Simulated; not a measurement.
Nudged elastic band, with input and output: CH7BO

CH7BO, computed with RKS PBE-D4/def2-SVP.

It belongs to a series of runs on one base structure; here: band between the two ends. Figures and captions count atoms from 1; the log counts them from 0 in places.

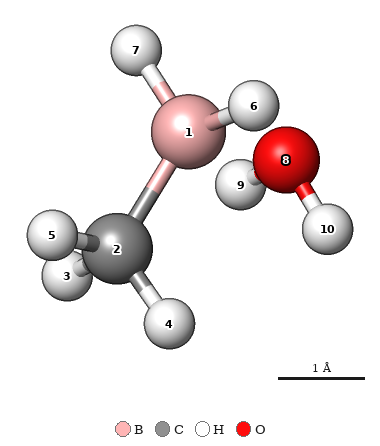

Figure 1. The structure as given in the input (ball-and-stick view, seen at a tilt; atoms are numbered from 1 in the order of the input). Bond lengths as drawn: B–C 1.61 Å, B–H 1.23 Å, C–H 1.11 Å and H–O 0.98 Å.

**Results in brief**

```tsv
quantity	value
outcome	converged
highest image above the start	0.867 eV
highest image above the end	1.826 eV
hardware	1 thread of Arm Neoverse V2, 24 GiB of memory available, shared host
wall time	2.9 min
peak memory	0.13 GiB
```

Whether the highest image is a saddle point, and of what order, was not checked.

**Input file**
```yaml
crystal:
  periodic: [false, false, false]
  atoms:
    - { symbol: B, position_ang: [0.046602, -0.153453, 0.267195] }
    - { symbol: C, position_ang: [-0.07178, 0.203023, 1.82842] }
    - { symbol: H, position_ang: [-1.077651, 0.01892, 2.27104] }
    - { symbol: H, position_ang: [0.680753, -0.302662, 2.476605] }
    - { symbol: H, position_ang: [0.114078, 1.292316, 1.953735] }
    - { symbol: H, position_ang: [1.172337, -0.093429, -0.220758] }
    - { symbol: H, position_ang: [-0.847163, 0.275626, -0.45872] }
    - { symbol: O, position_ang: [-0.252011, -1.849764, 0.162831] }
    - { symbol: H, position_ang: [-1.13225, -1.988377, 0.569337] }
    - { symbol: H, position_ang: [0.376185, -2.2686, 0.787015] }
basis:
  gaussian: { orbitals: def2-SVP }
hamiltonian:
  xc: pbe
  dispersion: d4
neb:
  order_check: false
  images: 9
  f_tol: 0.05
  max_iterations: 60
  final_atoms:
    - { symbol: B, position_ang: [-0.00281617, -0.58427622, -0.78356855] }
    - { symbol: C, position_ang: [0.00750309, -0.02713372, 2.64855285] }
    - { symbol: H, position_ang: [-0.90070327, 0.19290061, 3.24029483] }
    - { symbol: H, position_ang: [0.88537196, -0.07233899, 3.31950899] }
    - { symbol: H, position_ang: [0.16124291, 0.77230232, 1.89914273] }
    - { symbol: H, position_ang: [1.13149083, -0.15788497, -0.88086335] }
    - { symbol: H, position_ang: [-0.98898887, 0.12950596, -0.88565113] }
    - { symbol: O, position_ang: [-0.12325418, -1.91841169, -0.56304226] }
    - { symbol: H, position_ang: [-1.0525278, -2.20306202, -0.49015257] }
    - { symbol: H, position_ang: [-0.10821849, -0.99800129, 2.13247845] }
  initial_path:
    images:
      - { positions_ang: [[0.046602, -0.153453, 0.267195], [-0.07178, 0.203023, 1.82842], [-1.077651, 0.01892, 2.27104], [0.680753, -0.302662, 2.476605], [0.114078, 1.292316, 1.953735], [1.172337, -0.093429, -0.220758], [-0.847163, 0.275626, -0.45872], [-0.252011, -1.849764, 0.162831], [-1.13225, -1.988377, 0.569337], [0.376185, -2.2686, 0.787015]] }
      - { positions_ang: [[0.04794193, -0.13744645, 0.20836646], [-0.05548618, 0.1740236, 1.84636162], [-1.06534265, -0.01702201, 2.27310259], [0.68868401, -0.37697263, 2.45228119], [0.15124428, 1.2506543, 2.00833572], [1.15679401, -0.11065868, -0.2951927], [-0.87001119, 0.21100499, -0.49656777], [-0.25819281, -1.80460444, 0.25243738], [-1.04681229, -2.0304, 0.43455815], [0.26028089, -2.02497868, 0.95301736]] }
      - { positions_ang: [[0.04928186, -0.12143991, 0.14953792], [-0.03919235, 0.1450242, 1.86430324], [-1.0530343, -0.05296402, 2.27516518], [0.69661502, -0.45128325, 2.42795737], [0.18841057, 1.2089926, 2.06293644], [1.14125103, -0.12788836, -0.36962741], [-0.89285938, 0.14638399, -0.53441554], [-0.26437463, -1.75944487, 0.34204376], [-0.96137458, -2.07242301, 0.29977931], [0.14437677, -1.78135736, 1.11901972]] }
      - { positions_ang: [[0.05062179, -0.10543336, 0.09070938], [-0.02289853, 0.11602479, 1.88224486], [-1.04072595, -0.08890603, 2.27722777], [0.70454603, -0.52559388, 2.40363356], [0.22557685, 1.1673309, 2.11753716], [1.12570804, -0.14511804, -0.44406211], [-0.91570757, 0.08176298, -0.57226331], [-0.27055644, -1.71428531, 0.43165015], [-0.87593687, -2.11444601, 0.16500046], [0.02847266, -1.53773604, 1.28502208]] }
      - { positions_ang: [[0.05196172, -0.08942681, 0.03188084], [-0.0066047, 0.08702539, 1.90018647], [-1.0284176, -0.12484804, 2.27929037], [0.71247704, -0.5999045, 2.37930974], [0.26274313, 1.12566921, 2.17213788], [1.11016505, -0.16234773, -0.51849682], [-0.93855576, 0.01714197, -0.61011108], [-0.27673826, -1.66912574, 0.52125653], [-0.79049917, -2.15646902, 0.03022162], [-0.08743146, -1.29411472, 1.45102444]] }
      - { positions_ang: [[0.05330165, -0.07342026, -0.0269477], [0.00968912, 0.05802599, 1.91812809], [-1.01610925, -0.16079005, 2.28135296], [0.72040805, -0.67421513, 2.35498593], [0.29990941, 1.08400751, 2.22673859], [1.09462207, -0.17957741, -0.59293152], [-0.96140396, -0.04747904, -0.64795885], [-0.28292007, -1.62396618, 0.61086291], [-0.70506146, -2.19849202, -0.10455723], [-0.20333557, -1.05049341, 1.6170268]] }
      - { positions_ang: [[0.04207808, -0.17559145, -0.17827187], [0.00925191, 0.04099405, 2.06421304], [-0.99302805, -0.09005192, 2.47314133], [0.75340084, -0.5538399, 2.54789054], [0.27217611, 1.02166647, 2.16121942], [1.10199582, -0.17523892, -0.65051788], [-0.96692094, -0.01208204, -0.6954973], [-0.25098689, -1.68285528, 0.37608188], [-0.77455472, -2.19940602, -0.18167629], [-0.18431215, -1.03999498, 1.72011713]] }
      - { positions_ang: [[0.03085452, -0.27776265, -0.32959604], [0.00881471, 0.02396211, 2.210298], [-0.96994686, -0.01931379, 2.66492971], [0.78639362, -0.43346467, 2.74079515], [0.24444281, 0.95932543, 2.09570025], [1.10936957, -0.17090043, -0.70810425], [-0.97243792, 0.02331496, -0.74303576], [-0.21905372, -1.74174438, 0.14130084], [-0.84404799, -2.20032002, -0.25879536], [-0.16528874, -1.02949656, 1.82320746]] }
      - { positions_ang: [[0.01963095, -0.37993384, -0.48092021], [0.0083775, 0.00693016, 2.35638295], [-0.94686566, 0.05142435, 2.85671808], [0.8193864, -0.31308945, 2.93369976], [0.21670951, 0.89698439, 2.03018107], [1.11674332, -0.16656194, -0.76569062], [-0.9779549, 0.05871196, -0.79057421], [-0.18712054, -1.80063348, -0.09348019], [-0.91354126, -2.20123402, -0.33591443], [-0.14626532, -1.01899813, 1.92629779]] }
      - { positions_ang: [[0.00840739, -0.48210503, -0.63224438], [0.00794029, -0.01010178, 2.5024679], [-0.92378447, 0.12216248, 3.04850646], [0.85237918, -0.19271422, 3.12660438], [0.18897621, 0.83464336, 1.9646619], [1.12411707, -0.16222345, -0.82327698], [-0.98347188, 0.09410896, -0.83811267], [-0.15518736, -1.85952258, -0.32826122], [-0.98303453, -2.20214802, -0.4130335], [-0.12724191, -1.00849971, 2.02938812]] }
      - { positions_ang: [[-0.00281617, -0.58427622, -0.78356855], [0.00750309, -0.02713372, 2.64855285], [-0.90070327, 0.19290061, 3.24029483], [0.88537196, -0.07233899, 3.31950899], [0.16124291, 0.77230232, 1.89914273], [1.13149083, -0.15788497, -0.88086335], [-0.98898887, 0.12950596, -0.88565113], [-0.12325418, -1.91841169, -0.56304226], [-1.0525278, -2.20306202, -0.49015257], [-0.10821849, -0.99800129, 2.13247845]] }
```

Command:
```bash
dft run input.yaml --threads 1 --pin off --max-ram 2048MiB --backend cpu --events-out ev --progress --plain --runs-dir out
```

**The program's output**
```
Engine: dft, aarch64-unknown-linux-gnu
Functional definition: PBE
  parameter kappa = 0.804
  parameter beta = 0.06672455060314922
  exchange = pbe_x(kappa = kappa, mu = beta*pi^2/3)
  correlation = pbe_c(beta = beta)
861 factors; their error is unknown
mean field evaluation 1: about -3856.6920 eV, gradient 6.2e1 eV
mean field evaluation 2: about -3843.9822 eV, gradient 9.4e1 eV
mean field evaluation 4: about -3866.0287 eV, gradient 6.6e0 eV
mean field evaluation 8: about -3866.1208 eV, gradient 6.2e-2 eV
mean field evaluation 16: about -3866.0950 eV, gradient 3.7e-5 eV
mean field -3866.09498289 eV, -142.0763700880 hartree, gradient 3.7e-5 eV, S^2 0.000000; 0 other end points of the search recorded, 0 dependent functions left out
the calculation of the forces begins
reference -3866.09501380 eV, -142.0763712238 hartree; 13, 13 occupied and 64, 64 virtual orbitals, 861 factors
861 factors; their error is unknown
mean field evaluation 32: about -3867.0827 eV, gradient 3.3e-5 eV
mean field -3867.08272085 eV, -142.1126687883 hartree, gradient 3.3e-5 eV, S^2 0.000000; 0 other end points of the search recorded, 0 dependent functions left out
[... from here on the field's lines of each further geometry are left out, up to the last ...]
NEB iter   1: max|band force component| = 1.991e1 eV/Å  barrier→ = 3.5249 eV  barrier← = 4.4839 eV  Δτ_max = 0.2000 Å  (275 SCF iters)
NEB iter   2: max|band force component| = 3.478e0 eV/Å  barrier→ = 1.8026 eV  barrier← = 2.7615 eV  Δτ_max = 0.1990 Å  (287 SCF iters)
NEB iter   3: max|band force component| = 1.727e0 eV/Å  barrier→ = 1.3822 eV  barrier← = 2.3411 eV  Δτ_max = 0.2000 Å  (265 SCF iters)
NEB iter   4: max|band force component| = 1.903e0 eV/Å  barrier→ = 1.2029 eV  barrier← = 2.1619 eV  Δτ_max = 0.1032 Å  (249 SCF iters)
NEB iter   5: max|band force component| = 1.143e0 eV/Å  barrier→ = 0.9699 eV  barrier← = 1.9288 eV  Δτ_max = 0.1013 Å  (248 SCF iters)
NEB iter   6: max|band force component| = 5.571e-1 eV/Å  barrier→ = 0.8532 eV  barrier← = 1.8121 eV  Δτ_max = 0.1101 Å  (248 SCF iters)
NEB iter   7: max|band force component| = 7.786e-1 eV/Å  barrier→ = 0.8091 eV  barrier← = 1.7680 eV  CI = image 5  Δτ_max = 0.1465 Å  (251 SCF iters)
NEB iter   8: max|band force component| = 8.550e-1 eV/Å  barrier→ = 0.8724 eV  barrier← = 1.8313 eV  CI = image 5  Δτ_max = 0.0762 Å  (253 SCF iters)
NEB iter   9: max|band force component| = 3.085e-1 eV/Å  barrier→ = 0.8677 eV  barrier← = 1.8266 eV  CI = image 5  Δτ_max = 0.0530 Å  (251 SCF iters)
NEB iter  10: max|band force component| = 2.335e-1 eV/Å  barrier→ = 0.8692 eV  barrier← = 1.8282 eV  CI = image 5  Δτ_max = 0.1021 Å  (238 SCF iters)
NEB iter  11: max|band force component| = 3.937e-1 eV/Å  barrier→ = 0.8676 eV  barrier← = 1.8266 eV  CI = image 5  Δτ_max = 0.0514 Å  (257 SCF iters)
the calculation of the forces begins
reference -3867.06337883 eV, -142.1119579821 hartree; 13, 13 occupied and 64, 64 virtual orbitals, 861 factors
861 factors; their error is unknown
mean field -3865.22912146 eV, -142.0445502674 hartree, gradient 3.1e-5 eV, S^2 0.000000; 1 other end points of the search recorded, 0 dependent functions left out
the calculation of the forces begins
reference -3865.22915229 eV, -142.0445514001 hartree; 13, 13 occupied and 64, 64 virtual orbitals, 861 factors
NEB iter  12: max|band force component| = 4.463e-2 eV/Å  barrier→ = 0.8669 eV  barrier← = 1.8259 eV  CI = image 5  Δτ_max = 0.0000 Å  (483 SCF iters)
```

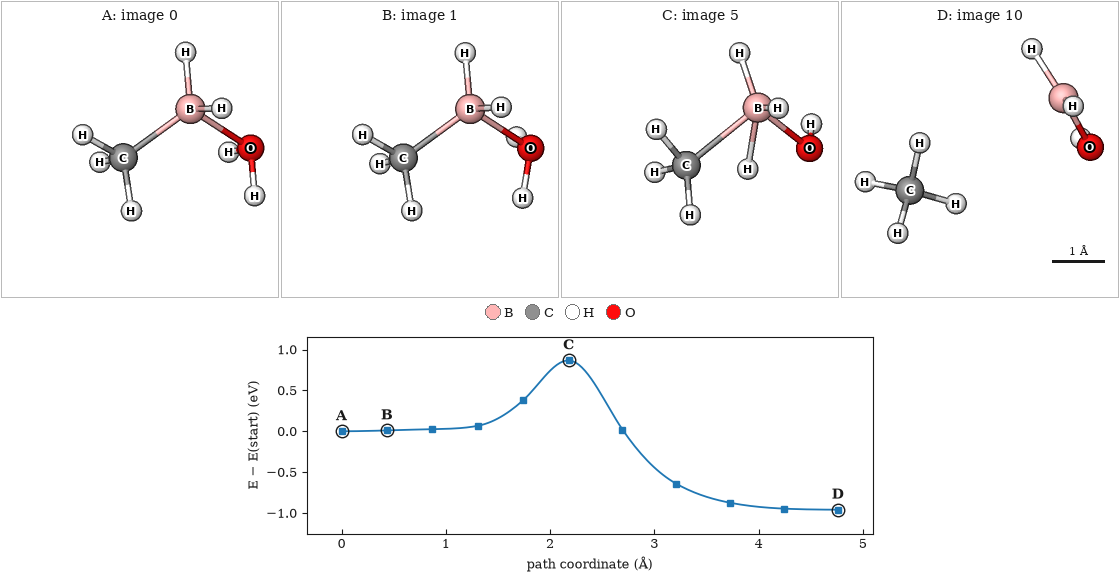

Figure 2. Images of the last band (counted from 0; ball-and-stick, seen at a tilt) above the energy along the path; the line is a cubic interpolation that uses the forces. The highest image is number 5, 0.867 eV above the start and 1.826 eV above the end (the climbing image); the end lies 0.959 eV below the start. The path is 4.76 Å long. The band converged in 12 iterations.

```
Total energy: -3865.34562080 eV, -142.0488315390 hartree
Atom 0 at     0.076237    -0.359551     0.165242 Å, force    -0.024501    -0.007961    -0.048320 eV/Å
Atom 1 at    -0.016822    -0.008076     1.907885 Å, force    -0.022660     0.010982     0.052774 eV/Å
Atom 2 at    -0.961843    -0.101500     2.485530 Å, force     0.001730    -0.001612    -0.008957 eV/Å
Atom 3 at     0.844180    -0.294275     2.543639 Å, force     0.000312    -0.003438    -0.002122 eV/Å
Atom 4 at     0.086006     1.072877     1.683311 Å, force     0.008548    -0.003944    -0.006864 eV/Å
Atom 5 at     1.207283    -0.079719    -0.186274 Å, force     0.001928    -0.008201     0.009352 eV/Å
Atom 6 at    -0.867594     0.196997    -0.376954 Å, force     0.007720     0.004582     0.003599 eV/Å
Atom 7 at    -0.123559    -1.938111     0.223360 Å, force     0.010491     0.022502     0.012327 eV/Å
Atom 8 at    -1.027722    -2.134696    -0.083085 Å, force    -0.011776    -0.007447     0.003114 eV/Å
Atom 9 at    -0.207066    -1.220347     1.274046 Å, force     0.028208    -0.005463    -0.014903 eV/Å
Dipole moment:    -0.348699    -0.073924     0.303778 e Å
this run last wrote the band of iteration 12 to [file]
```

**The last band as extended XYZ (Å, eV, eV/Å)**
```
10
Properties=species:S:1:pos:R:3:forces:R:3 image=0 energy=-3866.21254
B     0.0466   -0.1535    0.2672    0.0038  -0.0035   0.0027
C    -0.0718    0.2030    1.8284    0.0046  -0.0037   0.0008
H    -1.0777    0.0189    2.2710   -0.0013   0.0020  -0.0004
H     0.6808   -0.3027    2.4766   -0.0027  -0.0009  -0.0030
H     0.1141    1.2923    1.9537   -0.0025   0.0032  -0.0006
H     1.1723   -0.0934   -0.2208    0.0013   0.0010   0.0007
H    -0.8472    0.2756   -0.4587   -0.0007  -0.0027   0.0010
O    -0.2520   -1.8498    0.1628   -0.0051  -0.0013   0.0081
H    -1.1322   -1.9884    0.5693    0.0016   0.0015  -0.0021
H     0.3762   -2.2686    0.7870    0.0010   0.0045  -0.0072
10
Properties=species:S:1:pos:R:3:forces:R:3 image=1 energy=-3866.20222
B     0.0556   -0.1593    0.2735   -0.0010  -0.0027  -0.0015
C    -0.0395    0.2066    1.8335   -0.0042   0.0008   0.0002
H    -1.0190   -0.0222    2.3113   -0.0050   0.0030  -0.0040
H     0.7609   -0.2525    2.4592   -0.0066  -0.0040   0.0013
H     0.0988    1.3049    1.9418    0.0014  -0.0009   0.0001
H     1.1609   -0.0428   -0.2447    0.0025  -0.0026   0.0026
H    -0.8817    0.2156   -0.4309    0.0039   0.0040  -0.0039
O    -0.1846   -1.8738    0.1903   -0.0047   0.0032  -0.0040
H    -1.1486   -2.0043    0.2915   -0.0040   0.0040   0.0247
H     0.2063   -2.2387    1.0114    0.0177  -0.0049  -0.0155
10
Properties=species:S:1:pos:R:3:forces:R:3 image=2 energy=-3866.18662
B     0.0637   -0.1735    0.2809   -0.0008  -0.0051  -0.0037
C    -0.0040    0.2208    1.8345   -0.0041   0.0060   0.0060
H    -0.9649   -0.0266    2.3404   -0.0032   0.0057  -0.0036
H     0.8264   -0.2013    2.4460   -0.0047  -0.0006   0.0013
H     0.1027    1.3246    1.9179    0.0041   0.0019   0.0002
H     1.1488   -0.0320   -0.2694    0.0001   0.0009   0.0021
H    -0.9060    0.1588   -0.4038    0.0014  -0.0002  -0.0010
O    -0.1350   -1.9084    0.2570    0.0077   0.0067  -0.0082
H    -1.0779   -2.0455    0.0405   -0.0098   0.0035   0.0147
H    -0.0446   -2.1834    1.1926    0.0092  -0.0189  -0.0078
10
Properties=species:S:1:pos:R:3:forces:R:3 image=3 energy=-3866.14568
B     0.0831   -0.1988    0.2640    0.0021   0.0568   0.0271
C     0.0274    0.1866    1.8257    0.0055   0.0722  -0.0153
H    -0.9219   -0.0803    2.3513    0.0090   0.0250  -0.0555
H     0.8734   -0.2102    2.4322    0.0073   0.0305  -0.0345
H     0.0959    1.2918    1.8910    0.0174   0.0827   0.0927
H     1.1689   -0.0609   -0.2826   -0.0110  -0.0064  -0.0279
H    -0.8914    0.1541   -0.4024    0.0032  -0.0149  -0.0092
O    -0.1270   -1.9219    0.3374    0.0133   0.0054  -0.0131
H    -0.9904   -2.1112   -0.0801    0.0077   0.0239  -0.0283
H    -0.3088   -1.9156    1.3002   -0.0545  -0.2753   0.0639
10
Properties=species:S:1:pos:R:3:forces:R:3 image=4 energy=-3865.83280
B     0.0932   -0.2474    0.2364    0.0374   0.3297   0.2166
C     0.0068    0.0869    1.8484    0.0370   0.2313  -0.1876
H    -0.9441   -0.0941    2.4091    0.0383  -0.0032  -0.2009
H     0.8480   -0.2620    2.4891    0.0068   0.0421  -0.1261
H     0.0940    1.1864    1.7761    0.0383   0.2888   0.2934
H     1.2058   -0.0794   -0.2281    0.0144   0.0172  -0.0902
H    -0.8674    0.1753   -0.3988    0.0261  -0.0208  -0.0472
O    -0.1313   -1.9488    0.3128   -0.0125   0.0037   0.2513
H    -1.0216   -2.1301   -0.0469   -0.0146   0.0286   0.0444
H    -0.2743   -1.5532    1.2386   -0.1712  -0.9174  -0.1537
10
Properties=species:S:1:pos:R:3:forces:R:3 image=6 energy=-3866.19126
B     0.0606   -0.4994   -0.0372   -0.0625  -0.5888  -0.8064
C    -0.0325   -0.0438    2.0537   -0.0994  -0.0697   0.5634
H    -0.9745   -0.0806    2.6208   -0.0736   0.1573   0.4974
H     0.8617   -0.2947    2.6424    0.0435   0.0798   0.3982
H     0.0805    0.9777    1.6408   -0.0347  -0.3399  -0.2516
H     1.2001   -0.0920   -0.1769   -0.0091  -0.1155   0.0453
H    -0.8798    0.2084   -0.3691   -0.0206  -0.0249  -0.0196
O    -0.1005   -1.9200   -0.0292    0.1152   0.0426  -0.9086
H    -1.0413   -2.1437   -0.1240   -0.0411  -0.1006  -0.0890
H    -0.1651   -0.9783    1.4153    0.1823   0.9596   0.5709
10
Properties=species:S:1:pos:R:3:forces:R:3 image=7 energy=-3866.85437
B     0.0501   -0.5550   -0.2721   -0.0055  -0.0950  -0.3407
C    -0.0329   -0.0380    2.2211   -0.0170   0.0397   0.2372
H    -0.9515   -0.0136    2.8296    0.0116   0.1203   0.2857
H     0.8763   -0.2368    2.8115   -0.0014   0.1021   0.2571
H     0.0761    0.9147    1.6709   -0.0113  -0.0843   0.0233
H     1.1899   -0.1298   -0.2747    0.0041  -0.0848  -0.1250
H    -0.9076    0.1892   -0.4178   -0.0180  -0.0387  -0.0936
O    -0.1026   -1.9210   -0.2543    0.0171  -0.0140  -0.2954
H    -1.0427   -2.1727   -0.2232   -0.0023  -0.0569  -0.1361
H    -0.1459   -0.9035    1.5458    0.0228   0.1117   0.1875
10
Properties=species:S:1:pos:R:3:forces:R:3 image=8 energy=-3867.08675
B     0.0347   -0.5791   -0.4537    0.0020  -0.0050  -0.0831
C    -0.0211   -0.0267    2.3746   -0.0016   0.0155   0.0684
H    -0.9130    0.0603    3.0205    0.0108   0.0410   0.0885
H     0.8934   -0.1613    2.9790   -0.0009   0.0404   0.0863
H     0.0765    0.8828    1.7527   -0.0020  -0.0148   0.0363
H     1.1773   -0.1622   -0.4520   -0.0019  -0.0265  -0.0808
H    -0.9318    0.1643   -0.5309   -0.0036  -0.0197  -0.0626
O    -0.1152   -1.9322   -0.4052   -0.0082  -0.0136  -0.0765
H    -1.0523   -2.1980   -0.3766    0.0049  -0.0153  -0.0692
H    -0.1394   -0.9142    1.7284    0.0005  -0.0021   0.0927
10
Properties=species:S:1:pos:R:3:forces:R:3 image=9 energy=-3867.15856
B     0.0247   -0.5932   -0.6174   -0.0198   0.0092  -0.0093
C    -0.0076   -0.0181    2.5236    0.0009  -0.0045   0.0161
H    -0.8801    0.0983    3.1928    0.0041   0.0116   0.0223
H     0.9231   -0.0556    3.1193   -0.0040   0.0057   0.0203
H     0.0390    0.8398    1.8267   -0.0042  -0.0039   0.0058
H     1.1753   -0.1990   -0.6262   -0.0026  -0.0013  -0.0264
H    -0.9326    0.1613   -0.7061    0.0018  -0.0060  -0.0270
O    -0.1448   -1.9367   -0.5164    0.0393  -0.0446  -0.0235
H    -1.0813   -2.2052   -0.5097   -0.0182   0.0316  -0.0081
H    -0.1067   -0.9580    1.9500    0.0028   0.0022   0.0298
10
Properties=species:S:1:pos:R:3:forces:R:3 image=10 energy=-3867.17148
B    -0.0028   -0.5843   -0.7836   -0.0082  -0.0182   0.0019
C     0.0075   -0.0271    2.6486   -0.0028   0.0014   0.0022
H    -0.9007    0.1929    3.2403    0.0005  -0.0021  -0.0016
H     0.8854   -0.0723    3.3195    0.0004  -0.0001   0.0008
H     0.1612    0.7723    1.8991   -0.0008  -0.0004  -0.0012
H     1.1315   -0.1579   -0.8809    0.0129   0.0039  -0.0071
H    -0.9890    0.1295   -0.8857   -0.0064   0.0093   0.0004
O    -0.1233   -1.9184   -0.5630    0.0044   0.0055   0.0064
H    -1.0525   -2.2031   -0.4902   -0.0019   0.0011  -0.0045
H    -0.1082   -0.9980    2.1325    0.0019  -0.0005   0.0027
```
